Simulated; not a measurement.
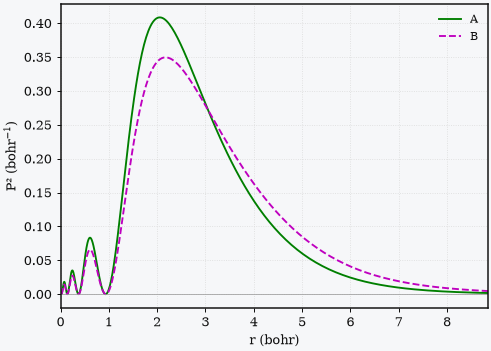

A free Cf atom was computed in two configurations: [Rn] 5f8 6d2 7s2; [Rn] 5f9 6d1 7s2. The calculation used the in-house radial solver at this level: scalar-relativistic Kohn-Sham, r2SCAN, spin-unpolarised, spherical densities, finite nucleus.

The plot shows P² of the 6d orbital in both runs (large components where relativistic).

**Assign A and B.**

A is [Rn] 5f8 6d2 7s2 (⟨r⟩ = 2.83 bohr, eigenvalue −2.66 eV); B is [Rn] 5f9 6d1 7s2 (⟨r⟩ = 3.16 bohr, eigenvalue −1.70 eV). The orbital is smaller where the other electrons screen the nucleus less.

Of two timed runs behind this, the shorter needed 0.13 s of wall time and the longer 0.14 s, on one thread (processor not recorded).
